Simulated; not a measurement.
# What other settings do to the phonons of Na2Zr (built on the sites of a database entry of ZrAg2)

Wanted: the effect of changed and faulty phonon settings on Na2Zr (built on the sites of a database entry of ZrAg2).

Program: an electronic-structure code. Level of theory: DFT PBEsol, scalar-relativistic, plane waves, PAW. Results are calculated unless marked as measured.

The structure was built from a prototype and need not be the compound's stable phase.

**1. Set-up**

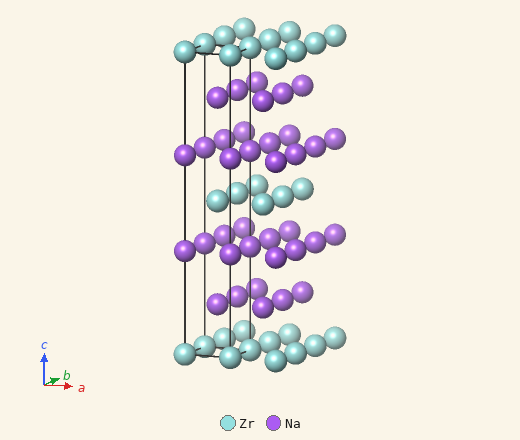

The starting structure, seen slightly off an axis (zirconium light teal, sodium purple). 2×3×1 cells are drawn. This picture shows the conventional cell, with its axes. Some periodic images of atoms are drawn too.

**2. Linear response at the zone centre**

The cell comes from relaxations at this level that are not shown. The zone centre is the only wavevector solved here; it holds the modes that light can see, as far as symmetry allows. No field response is asked, since the mesh shows no gap.

The input, input.yaml:

```yaml
crystal:
  lattice:
    - [-1.4817379633, 1.4817379633, 9.1796179555]
    - [1.4817379633, -1.4817379633, 9.1796179555]
    - [1.4817379633, 1.4817379633, -9.1796179555]
  atoms:
    - { symbol: Zr, position: [0.0, 0.0, 0.0] }
    - { symbol: Na, position: [0.6584049466, 0.6584049466, 0.0] }
    - { symbol: Na, position: [0.3415950534, 0.3415950534, 0.0] }
kpoints:
  mp_grid: { grid: [16, 16, 16] }
hamiltonian:
  xc: pbesol
scf:
  occupations: { method: methfessel_paxton, width: 0.15 }
output:
  eigenvalues: true
phonons:
  method: dfpt
```

The run is started by

```sh
$ dft run input.yaml --threads 8 --pin off --max-ram 14336MiB --backend cpu --events-out ev --progress --plain --runs-dir out
```

Numbers of over 12 decimals in the logs are rounded to 6 here.

Output:

```text
zone centre: on kpoints.mp_grid the ground state, and the responses unless they are solved on pairs of k-points, stand on 621 of the mesh's 4096 k-points, reduced under 4 symmetry operations, with k and −k counted as one. Each operation leaves every solved displacement unchanged or reverses it
Engine: dft, aarch64-unknown-linux-gnu
Pseudopotentials: kind: paw
Pseudopotential: Zr, paw, valence charge 12, recommended cutoff 420 eV (normal), Zr.paw
Pseudopotential: Na, paw, valence charge 9, recommended cutoff 420 eV (normal), Na.paw
Functional definition: PBEsol
  exchange = pbesol_x
  correlation = pbesol_c
Crystal: 3 atoms, lattice volume = 80.617 Å³
Basis set: ecut = 420 eV, 1531 PW (Γ), exchange–correlation on 128×128×128 points (8 copies of the dense FFT grid, shifted against one another)
Bands: 19, of which v1, the nominal top of the filled ones, is band 15 counted from 1 (14 counted from 0)
Symmetry: 16 space group operations
k-points: 621 of 4096 (irreducible under 4 space group operations, time reversal used)
Non-local potential: Zr, projectors of the file, l = 0: 3, l = 1: 2, l = 2: 2, l = 3: 2
Non-local potential: Na, projectors of the file, l = 0: 3, l = 1: 2, l = 2: 1
PAW form: soft (Blöchl's): semilocal exchange-correlation on the pseudo side does not see the compensation charge
PAW frozen core: Zr, regenerated for the run's functional, and the local potential with it (the file was generated under x = pbe(κ = 0.804, μ = 0.219515), c = pbe(β = 0.066725))
PAW frozen core: Na, regenerated for the run's functional, and the local potential with it (the file was generated under x = pbe(κ = 0.804, μ = 0.219515), c = pbe(β = 0.066725))
PAW one-centre angular grid: Zr, 590 points (default); XC on 64 Gauss nodes
PAW one-centre angular grid: Na, 110 points (default); XC on 64 Gauss nodes
Initial density: superposition of atomic densities (neutral atoms: chi_scale 0, normalization atom), corrected by the library's trained network
Initial wavefunctions: pseudopotential atomic-orbital guess
Functional: x = pbesol(κ = 0.804, μ = 0.123457), c = pbesol(β = 0.046)
SCF iter   1: F=—  HF=-7078.976895 eV  |F-HF|=—  |Δ(HF+E_count)|=         —  Δρ=4.94e-3  dr2=1.67e-1  ethr=1.77e-3  ⟨swp⟩=4.6  Hψ=45913  notcnv=0
preconditioner: auto → Kerker (q_TF=auto, 2.314 Å⁻¹)  [metal: Δε(μ)=0.003 eV  Ē_g=3.115 eV  σ=0.150 eV  W_gap=0.02  n_scr=14 (ndim 8)  ℏωp=10.1 eV  f_vac=0.000  D(μ)=3.87/eV (n_scr^D=32)]
SCF iter   2: F=—  HF=-7078.965708 eV  |F-HF|=—  |Δ(HF+E_count)|=   1.12e-2  S|Δr|=    0.00e0  Δρ=2.40e-3  dr2=3.17e-2  ethr=5.56e-4  ⟨swp⟩=1.0  Hψ=16767  notcnv=0
SCF iter   3: F=—  HF=-7078.962832 eV  |F-HF|=—  |Δ(HF+E_count)|=   2.88e-3  S|Δr|=    0.00e0  Δρ=8.56e-4  dr2=2.77e-3  ethr=1.06e-4  ⟨swp⟩=1.0  Hψ=11801  notcnv=0
SCF iter   4: F=—  HF=-7078.962426 eV  |F-HF|=—  |Δ(HF+E_count)|=   4.05e-4  S|Δr|=    0.00e0  Δρ=1.84e-4  dr2=3.91e-5  ethr=9.23e-6  ⟨swp⟩=2.0  Hψ=12837  notcnv=0
SCF iter   5: F=—  HF=-7078.962424 eV  |F-HF|=—  |Δ(HF+E_count)|=   2.34e-6  S|Δr|=    0.00e0  Δρ=6.78e-5  dr2=6.25e-6  ethr=1.30e-7  ⟨swp⟩=2.6  Hψ=19076  notcnv=0
SCF iter   6: F=—  HF=-7078.962423 eV  |F-HF|=—  |Δ(HF+E_count)|=   4.54e-7  S|Δr|=    0.00e0  Δρ=2.40e-5  dr2=9.91e-7  ethr=2.08e-8  ⟨swp⟩=2.0  Hψ=15599  notcnv=0
SCF iter   7: F=—  HF=-7078.962448 eV  |F-HF|=—  |Δ(HF+E_count)|=   2.45e-5  S|Δr|=    0.00e0  Δρ=7.38e-6  dr2=1.42e-7  ethr=3.30e-9  ⟨swp⟩=2.0  Hψ=21155  notcnv=0
SCF iter   8: F=—  HF=-7078.962448 eV  |F-HF|=—  |Δ(HF+E_count)|=   2.19e-8  S|Δr|=    0.00e0  Δρ=1.84e-6  dr2=7.30e-9  ethr=4.73e-10  ⟨swp⟩=1.8  Hψ=12992  notcnv=0
SCF iter   9: F=—  HF=-7078.962448 eV  |F-HF|=—  |Δ(HF+E_count)|=   1.38e-9  S|Δr|=    0.00e0  Δρ=5.36e-7  dr2=6.85e-10  ethr=2.43e-11  ⟨swp⟩=2.0  Hψ=13667  notcnv=0
SCF iter  10: F=—  HF=-7078.962448 eV  |F-HF|=—  |Δ(HF+E_count)|=  6.55e-11  S|Δr|=    0.00e0  Δρ=1.40e-7  dr2=2.32e-11  ethr=2.28e-12  ⟨swp⟩=1.1  Hψ=11887  notcnv=0
SCF iter  11: F=-7078.962448 eV  HF=-7078.962448 eV  |F-HF|=0.00e0  |Δ(HF+E_count)|=  9.09e-13  S|Δr|=    0.00e0  Δρ=3.49e-8  dr2=1.75e-12  ethr=1.00e-12  ⟨swp⟩=5.0  Hψ=45190  notcnv=0
the search or the solves at the SCF's close seem to have found levels that the self-consistency loop had missed (the run counts 2). By its estimate they hold under 1e-12 electrons; where the run keeps them, the occupations were computed again with them
SCF 1 converged in 11 iterations: F = -7078.962448 eV  dr2 = 1.75e-12
  greatest PAW one-centre occupation: 0.999 electrons in one spin orbital (limit 2), on the Na atom at site 2 (counted from 0), in its partial waves of l = 0
DFPT response loops at Γ: preconditioner auto → Kerker (q_TF=auto, 2.314 Å⁻¹) (partly filled bands, converged f_vac=0.000); β = 1.00, the filter's whole step (`scf.mixing.beta` (0.50) is not read by the response loops under this deck's `scf.mixing.preconditioner`; to damp them name `kerker` or `kerker_dos`, under which they read `scf.mixing.beta`, and type it under 1.00, their step now; both keys bind the ground state too); Broyden in place of MSR1
SCF converged after 11 iterations
Stability not checked: this state was not tested for a lower state beside it, because cold or Methfessel-Paxton smearing, or corrected tetrahedra, fill the levels in a way that the test cannot read (fill_not_monotonic; see scf.lower_state_search)
Free energy (F): -7078.962448 eV
Harris-Foulkes:  -7078.962448 eV  (|F-HF|=0.00e0)
Internal energy: -7078.960650 eV  (E = F + TS)
E sigma→0 (E₀):  -7078.961998 eV
Entropy (-TS):   -0.001798 eV (-0.599 meV/atom)
Fermi energy:    5.949565 eV
--- Per-component energies (eV) ---
  E_band       = -590.969552
  E_kinetic    = 572.704140
  E_local      = -3586.225305  (includes V_loc(G=0)·N_el)
  E_nonlocal   = 315.902047
  E_hartree    = 1276.722178
  E_xc         = -235.098843
  E_vxc        = -286.864331  (∫ρ·V_xc dr)
  E_paw        = -3407.330905  (= ΣΔE_a)
  E_vpaw       = -159.930461  (= ΣTr[D̂ρ^β])
  E_aug_tail   = -0.000027  (compensation charges beyond the density's cutoff)
  E_ewald      = -2015.909043
  E_core_change = 0.275108  (= ΣΔE_core)
  E_smearing   = -0.001798  (= −TS)
  E_closure    = 0.000000  (closes the sum)
  Σ components = -7078.962448   (vs F -7078.962448, Δ=0.00e0)
--- Band table (eV; the first three rows and the last of 621) ---
  k-point 0: bands = [... 11 lower, -18.4614, 1.5020, 3.2910, 3.8507, 4.6395, 5.5086, 9.0549, 9.4277]
  k-point 1: bands = [... 11 lower, -18.4608, 1.6781, 3.4563, 3.9391, 4.7993, 5.6152, 8.5670, 9.2272]
  k-point 2: bands = [... 11 lower, -18.4573, 2.1804, 3.9419, 4.1858, 5.2694, 5.9275, 8.1266, 8.7082]
  k-point 620: bands = [... 11 lower, -18.4615, 1.6606, 2.6484, 4.3712, 4.6394, 5.8396, 8.1728, 9.4278]
--- Phonons (Γ-DFPT): 4 representative perturbations + reference, on 621 of 4096 k-points (Σ response iterations 12) ---
  k mesh reduced under 4 symmetry operations, with k and −k counted as one. Each operation leaves every solved displacement unchanged or reverses it
  ASR residual: 1.189e-5 → 0.000e0 eV/Å²; symmetrization residual: 1.876e-6 eV/Å²
  ASR residual per site (eV/Å²): 1.19e-5 5.36e-6 5.36e-6
  Γ frequencies (cm⁻¹): 0.00 0.00 0.00 65.69 65.69 71.51 71.51 137.73 144.65
  non-analytic LO–TO correction: not included (Born effective charges unavailable; polar crystals: no LO–TO splitting at Γ)
```

It took 2.9 min on 8 threads of Arm Neoverse V2, shared host; peak memory 3.2 GiB; 22 min of CPU time.

Numbers from this step:

| Item | Value |
| --- | --- |
| volume per atom | 26.87 Å³ |
| gap on the k-mesh | 0 eV |
| sum-rule residual before enforcement | 1.19e-5 eV/Å² |
| point group | 4/mmm |
| highest optical mode at the zone centre (no LO-TO term) | 144.7 cm⁻¹ |
| lowest optical zone-centre mode | 65.69 cm⁻¹ |

Patterns of degenerate modes are one choice out of their space. The modes at Γ (shares of kinetic energy by element, %):

| mode | frequency (cm⁻¹) | symmetry | Zr % | Na % |
| --- | --- | --- | --- | --- |
| 1 | 0.0 | acoustic | 66 | 34 |
| 2 | 0.0 | acoustic | 66 | 34 |
| 3 | 0.0 | acoustic | 66 | 34 |
| 4 | 65.7 | Eg | 0 | 100 |
| 5 | 65.7 | Eg | 0 | 100 |
| 6 | 71.5 | Eu | 34 | 66 |
| 7 | 71.5 | Eu | 34 | 66 |
| 8 | 137.7 | A1g | 0 | 100 |
| 9 | 144.7 | A2u | 34 | 66 |

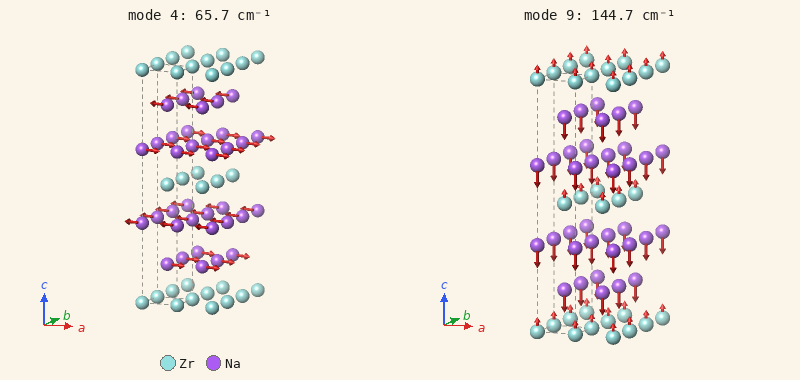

Displacement patterns of modes 4 and 9 at Γ; arrows are exaggerated. 2×3×1 conventional cells are drawn. Some periodic images of atoms are drawn too.

Before it was imposed, the acoustic sum rule was missed by 1.2e-5 eV/Å². Small misses are needed for a sound result but don't prove that mesh and cutoff are converged. The lowest optical mode is real, 65.7 cm⁻¹.

**3. Test: a smaller cell**

The change under test: a smaller cell. A smaller cell should stiffen most modes. Against the base run the input also has a 2×2×2 q mesh and a cap on SCF iterations.

The input, input.yaml:

```yaml
crystal:
  lattice:
    - [-1.4076510652, 1.4076510652, 8.7206370578]
    - [1.4076510652, -1.4076510652, 8.7206370578]
    - [1.4076510652, 1.4076510652, -8.7206370578]
  atoms:
    - { symbol: Zr, position: [0.0, 0.0, 0.0] }
    - { symbol: Na, position: [0.6584049466, 0.6584049466, 0.0] }
    - { symbol: Na, position: [0.3415950534, 0.3415950534, 0.0] }
kpoints:
  mp_grid: { grid: [16, 16, 16] }
hamiltonian:
  xc: pbesol
scf:
  occupations: { method: methfessel_paxton, width: 0.15 }
  max_iter: 80
output:
  eigenvalues: true
phonons:
  method: dfpt
  qmesh: [2, 2, 2]
  temperatures: { t_max: 1000, t_step: 50 }
  qpath:
    path:
      - [[0.0, 0.0, 0.0], [0.0, 0.0, 0.5], [0.25, 0.25, 0.25], [0.0, 0.5, 0.0], [0.0, 0.0, 0.0], [0.5, 0.5, -0.5], [0.25651379, 0.74348621, -0.25651379]]
      - [[-0.25651379, 0.25651379, 0.25651379], [0.0, 0.0, 0.0]]
      - [[0.0, 0.0, 0.5], [-0.01302758, 0.01302758, 0.5]]
      - [[0.5, 0.5, -0.01302758], [0.5, 0.5, -0.5]]
    npoints: 10
```

Output:

```text
Warning: phonons: the dynamical matrix that this run interpolates holds no multipole term above the dipole-dipole one, and a site of this crystal is no centre of inversion, so its interpolated transverse optical and acoustic branches and sound speeds can stay off near Gamma, and the density of states and the thermodynamics with them. What a run solves at a wave vector of phonons.qpoints, Gamma apart, where the deck admits one, is free of this, and under fd what a larger phonons.supercell samples
[... 7 set-up lines as in the run before ...]
Crystal: 3 atoms, lattice volume = 69.119 Å³
Basis set: ecut = 420 eV, 1353 PW (Γ), exchange–correlation on 120×120×120 points (8 copies of the dense FFT grid, shifted against one another)
Bands: 19, of which v1, the nominal top of the filled ones, is band 15 counted from 1 (14 counted from 0)
[... 1 set-up line as in the run before ...]
k-points: 349 of 4096
[... 10 set-up lines as in the run before ...]
SCF iter   1: F=—  HF=-7078.798936 eV  |F-HF|=—  |Δ(HF+E_count)|=         —  Δρ=6.94e-3  dr2=2.41e-1  ethr=1.77e-3  ⟨swp⟩=4.8  Hψ=25924  notcnv=0
preconditioner: auto → Kerker (q_TF=auto, 2.374 Å⁻¹)  [metal: Δε(μ)=0.007 eV  Ē_g=3.531 eV  σ=0.150 eV  W_gap=0.04  n_scr=14 (ndim 8)  ℏωp=10.9 eV  f_vac=0.000  D(μ)=3.33/eV (n_scr^D=32)]
SCF iter   2: F=—  HF=-7078.780573 eV  |F-HF|=—  |Δ(HF+E_count)|=   1.84e-2  S|Δr|=    0.00e0  Δρ=3.76e-3  dr2=5.74e-2  ethr=8.04e-4  ⟨swp⟩=1.0  Hψ=9423  notcnv=0
SCF iter   3: F=—  HF=-7078.773497 eV  |F-HF|=—  |Δ(HF+E_count)|=   7.08e-3  S|Δr|=    0.00e0  Δρ=1.19e-3  dr2=3.88e-3  ethr=1.91e-4  ⟨swp⟩=1.0  Hψ=6644  notcnv=0
SCF iter   4: F=—  HF=-7078.772784 eV  |F-HF|=—  |Δ(HF+E_count)|=   7.13e-4  S|Δr|=    0.00e0  Δρ=3.35e-4  dr2=7.68e-5  ethr=1.29e-5  ⟨swp⟩=2.0  Hψ=7576  notcnv=0
SCF iter   5: F=—  HF=-7078.772770 eV  |F-HF|=—  |Δ(HF+E_count)|=   1.43e-5  S|Δr|=    0.00e0  Δρ=1.27e-4  dr2=1.85e-5  ethr=2.56e-7  ⟨swp⟩=2.1  Hψ=11177  notcnv=0
SCF iter   6: F=—  HF=-7078.772765 eV  |F-HF|=—  |Δ(HF+E_count)|=   4.08e-6  S|Δr|=    0.00e0  Δρ=3.41e-5  dr2=2.12e-6  ethr=6.18e-8  ⟨swp⟩=2.1  Hψ=11038  notcnv=0
SCF iter   7: F=—  HF=-7078.772786 eV  |F-HF|=—  |Δ(HF+E_count)|=   2.10e-5  S|Δr|=    0.00e0  Δρ=1.03e-5  dr2=2.46e-7  ethr=7.06e-9  ⟨swp⟩=1.0  Hψ=6645  notcnv=0
SCF iter   8: F=—  HF=-7078.772786 eV  |F-HF|=—  |Δ(HF+E_count)|=   3.56e-8  S|Δr|=    0.00e0  Δρ=2.57e-6  dr2=1.07e-8  ethr=8.21e-10  ⟨swp⟩=1.7  Hψ=7065  notcnv=0
SCF iter   9: F=—  HF=-7078.772786 eV  |F-HF|=—  |Δ(HF+E_count)|=   1.90e-9  S|Δr|=    0.00e0  Δρ=6.86e-7  dr2=9.89e-10  ethr=3.57e-11  ⟨swp⟩=2.0  Hψ=7789  notcnv=0
SCF iter  10: F=—  HF=-7078.772786 eV  |F-HF|=—  |Δ(HF+E_count)|=  5.64e-11  S|Δr|=    0.00e0  Δρ=1.75e-7  dr2=2.84e-11  ethr=3.30e-12  ⟨swp⟩=1.2  Hψ=6703  notcnv=0
SCF iter  11: F=-7078.772786 eV  HF=-7078.772786 eV  |F-HF|=2.73e-12  |Δ(HF+E_count)|=  2.73e-12  S|Δr|=    0.00e0  Δρ=3.86e-8  dr2=1.19e-12  ethr=1.00e-12  ⟨swp⟩=5.0  Hψ=28336  notcnv=0
the search or the solves at the SCF's close seem to have found levels that the self-consistency loop had missed (the run counts 2). By its estimate they hold under 1e-12 electrons; where the run keeps them, the occupations were computed again with them
SCF 1 converged in 11 iterations: F = -7078.772786 eV  dr2 = 1.19e-12
[...]
eigensolver tolerance schedule: the retry pair's looser diagonalisation over-reported the residual by 131671.83 of it (diagonalisation noise at 0.77 of the residual, at the tolerance the schedule requests for it); recorded, not acted on — ethr = c·dr2/N_el stays at c = 1.0e-1
[...]
SCF 2 converged in 2 iterations: F = -7078.772786 eV  dr2 = 7.47e-12
phonons: the bands overlap, so this run is a metal and interpolates without the dipole-dipole term. If the crystal is really an insulator or semiconductor, its LO-TO splitting is missing
NSCF: frozen V_eff on 349 k-points
NSCF: frozen V_eff on 621 k-points
DFPT response loops at q = (0, 0, 0) (fractional): preconditioner auto → Kerker (q_TF=auto, 2.374 Å⁻¹) (partly filled bands, converged f_vac=0.000); β = 1.00, the filter's whole step (`scf.mixing.beta` (0.50) is not read by the response loops under this deck's `scf.mixing.preconditioner`; to damp them name `kerker` or `kerker_dos`, under which they read `scf.mixing.beta`, and type it under 1.00, their step now; both keys bind the ground state too); Broyden in place of MSR1
NSCF: frozen V_eff on 2196 k-points
DFPT response loops at q = (0, 0, -0.5) (fractional): mixed as the last ones told, above
NSCF: frozen V_eff on 2196 k-points
DFPT response loops at q = (0, -0.5, 0) (fractional): mixed as the last ones told, above
```

Elapsed: 5 min, on 8 threads; peak memory 4 GiB.

The run was cut off at the time limit after its SCF cycle had converged; no result of it is taken.

The program's message: “Warning: rende”

The fault put into the input: a cell 5 % too short on each side.

**4. Test: listed wavevectors**

The change under test: listed wavevectors. Wavevectors can be solved one by one, with no interpolation.

The input, input.yaml:

```yaml
crystal:
  lattice:
    - [-1.4817379633, 1.4817379633, 9.1796179555]
    - [1.4817379633, -1.4817379633, 9.1796179555]
    - [1.4817379633, 1.4817379633, -9.1796179555]
  atoms:
    - { symbol: Zr, position: [0.0, 0.0, 0.0] }
    - { symbol: Na, position: [0.6584049466, 0.6584049466, 0.0] }
    - { symbol: Na, position: [0.3415950534, 0.3415950534, 0.0] }
kpoints:
  mp_grid: { grid: [16, 16, 16] }
hamiltonian:
  xc: pbesol
scf:
  occupations: { method: methfessel_paxton, width: 0.15 }
output:
  eigenvalues: true
phonons:
  method: dfpt
  qpoints: [[0.5, 0, 0], [0.5, 0.5, 0], [0.25, 0, 0]]
```

Output:

```text
[... 7 set-up lines as in the run before ...]
Crystal: 3 atoms, lattice volume = 80.617 Å³
Basis set: ecut = 420 eV, 1531 PW (Γ), exchange–correlation on 128×128×128 points (8 copies of the dense FFT grid, shifted against one another)
Bands: 19, of which v1, the nominal top of the filled ones, is band 15 counted from 1 (14 counted from 0)
[... 1 set-up line as in the run before ...]
k-points: 349 of 4096
[... 10 set-up lines as in the run before ...]
SCF iter   1: F=—  HF=-7078.976893 eV  |F-HF|=—  |Δ(HF+E_count)|=         —  Δρ=4.94e-3  dr2=1.67e-1  ethr=1.77e-3  ⟨swp⟩=4.6  Hψ=25851  notcnv=0
preconditioner: auto → Kerker (q_TF=auto, 2.314 Å⁻¹)  [metal: Δε(μ)=0.003 eV  Ē_g=3.115 eV  σ=0.150 eV  W_gap=0.02  n_scr=14 (ndim 8)  ℏωp=10.1 eV  f_vac=0.000  D(μ)=3.87/eV (n_scr^D=32)]
SCF iter   2: F=—  HF=-7078.965709 eV  |F-HF|=—  |Δ(HF+E_count)|=   1.12e-2  S|Δr|=    0.00e0  Δρ=2.40e-3  dr2=3.17e-2  ethr=5.56e-4  ⟨swp⟩=1.0  Hψ=9423  notcnv=0
SCF iter   3: F=—  HF=-7078.962832 eV  |F-HF|=—  |Δ(HF+E_count)|=   2.88e-3  S|Δr|=    0.00e0  Δρ=8.56e-4  dr2=2.77e-3  ethr=1.06e-4  ⟨swp⟩=1.0  Hψ=6633  notcnv=0
SCF iter   4: F=—  HF=-7078.962426 eV  |F-HF|=—  |Δ(HF+E_count)|=   4.06e-4  S|Δr|=    0.00e0  Δρ=1.84e-4  dr2=3.91e-5  ethr=9.23e-6  ⟨swp⟩=1.9  Hψ=7218  notcnv=0
SCF iter   5: F=—  HF=-7078.962424 eV  |F-HF|=—  |Δ(HF+E_count)|=   1.86e-6  S|Δr|=    0.00e0  Δρ=6.80e-5  dr2=6.28e-6  ethr=1.30e-7  ⟨swp⟩=2.6  Hψ=10764  notcnv=0
SCF iter   6: F=—  HF=-7078.962425 eV  |F-HF|=—  |Δ(HF+E_count)|=   2.37e-7  S|Δr|=    0.00e0  Δρ=2.40e-5  dr2=9.94e-7  ethr=2.09e-8  ⟨swp⟩=2.0  Hψ=8763  notcnv=0
SCF iter   7: F=—  HF=-7078.962448 eV  |F-HF|=—  |Δ(HF+E_count)|=   2.32e-5  S|Δr|=    0.00e0  Δρ=7.39e-6  dr2=1.42e-7  ethr=3.31e-9  ⟨swp⟩=2.0  Hψ=11903  notcnv=0
SCF iter   8: F=—  HF=-7078.962448 eV  |F-HF|=—  |Δ(HF+E_count)|=   2.20e-8  S|Δr|=    0.00e0  Δρ=1.84e-6  dr2=7.32e-9  ethr=4.75e-10  ⟨swp⟩=1.8  Hψ=7235  notcnv=0
SCF iter   9: F=—  HF=-7078.962448 eV  |F-HF|=—  |Δ(HF+E_count)|=   1.37e-9  S|Δr|=    0.00e0  Δρ=5.36e-7  dr2=6.84e-10  ethr=2.44e-11  ⟨swp⟩=2.0  Hψ=7688  notcnv=0
SCF iter  10: F=—  HF=-7078.962448 eV  |F-HF|=—  |Δ(HF+E_count)|=  8.00e-11  S|Δr|=    0.00e0  Δρ=1.41e-7  dr2=2.33e-11  ethr=2.28e-12  ⟨swp⟩=1.1  Hψ=6681  notcnv=0
SCF iter  11: F=-7078.962448 eV  HF=-7078.962448 eV  |F-HF|=9.09e-13  |Δ(HF+E_count)|=  9.09e-13  S|Δr|=    0.00e0  Δρ=3.50e-8  dr2=1.81e-12  ethr=1.00e-12  ⟨swp⟩=5.0  Hψ=25433  notcnv=0
the search or the solves at the SCF's close seem to have found levels that the self-consistency loop had missed (the run counts 1). By its estimate they hold under 1e-12 electrons; where the run keeps them, the occupations were computed again with them
SCF 1 converged in 11 iterations: F = -7078.962448 eV  dr2 = 1.81e-12
[...]
NSCF: frozen V_eff on 349 k-points
NSCF: frozen V_eff on 621 k-points
DFPT response loops at q = (0, 0, 0) (fractional): preconditioner auto → Kerker (q_TF=auto, 2.314 Å⁻¹) (partly filled bands, converged f_vac=0.000); β = 1.00, the filter's whole step (`scf.mixing.beta` (0.50) is not read by the response loops under this deck's `scf.mixing.preconditioner`; to damp them name `kerker` or `kerker_dos`, under which they read `scf.mixing.beta`, and type it under 1.00, their step now; both keys bind the ground state too); Broyden in place of MSR1
NSCF: frozen V_eff on 2196 k-points
DFPT response loops at q = (0.5, 0, 0) (fractional): mixed as the last ones told, above
```

Run time: 4.7 min. Hardware: 8 threads; peak memory 4.6 GiB.

The run was cut off at the time limit after its SCF cycle had converged; no result of it is taken.

The program's message: “Warning: RAYON”

**5. Summary of results**

| Property | Result |
| --- | --- |
| highest optical mode at the zone centre (no LO-TO term), base | 145 cm⁻¹ |
| lowest optical zone-centre mode, base | 65.7 cm⁻¹ |

In words: With a smaller cell the run was stopped at its time limit after 297 s, which says nothing on the setting. With listed wavevectors the run was stopped at its time limit after 283 s, which says nothing on the setting. With no gap, or one that is small against the smearing, the frequencies hang on the k mesh and the smearing, most of all near Kohn anomalies. The starting cell was built on a prototype and not taken from a measurement, so the phase need not exist. These are harmonic frequencies at zero temperature: anharmonic shifts, linewidths and thermal expansion are left out.

[Logs are printed without paths, hosts, clocks, repeated set-up lines and the standing remarks that a program may print on its own settings, such as how far it seeks lower states.]

[Hosts, paths, dates, database ids (printed as entryN), source tags and the programs' standing remarks are cut or masked in the printed files.]
